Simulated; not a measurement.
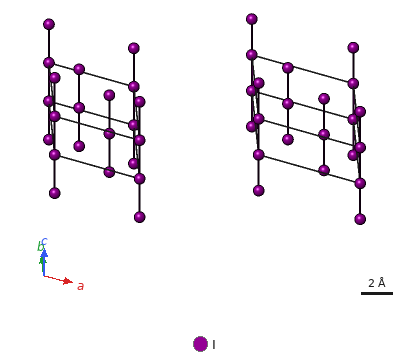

Two geometries of crystalline I (built on the omega_191 type) (coarse preliminary run), drawn at one scale. One is the start of a relaxation, the other its converged end. A ball-and-stick model of the cell of the calculation, seen from a free direction.

Computed with an electronic-structure code, DFT PBEsol, scalar-relativistic, plane waves, PAW. Settings: plane-wave cutoff 420 eV; k-point mesh 3 × 3 × 6; occupations gaussian; smearing width 0.1 eV; no spin polarisation; cell and atoms relaxed; force threshold 0.04 eV/Å; at most 70 steps.

> Which of the two is the end point?

The right one is the relaxed one. Case: omega type (P6/mmm, No. 191). The atoms keep their places relative to the cell (all moves are under 0.005 Å). The drawn cell changes as follows: a = b 6.216 → 7.428 Å (+19.5 %), c 3.053 → 2.846 Å (−6.8 %); the volume changes by +33.1 %. Among the contacts that change: I–I 3.589 → 4.289 Å, I–I 3.053 → 2.846 Å. The space group stays P6/mmm (No. 191). After 8 accepted moves (10 points after the start) the energy has fallen by 0.346 eV per cell of the calculation. All forces vanish by symmetry, so only the cell relaxes. Pressure: 0.83 GPa at the start and −0.03 GPa at the end. The SCF was repeated twice at an unchanged geometry on a basis and grid sized afresh for the cell, which shifted the energy by 19.2 meV per cell of the calculation at most.

Limits of the set-up: an odd number of electrons was run without spin polarisation, which fails if the electron would localise.

The PBEsol cell relaxation behind this (3 atoms in its input) took 78 s (wall time) on one thread (processor not recorded). The program was a development build.
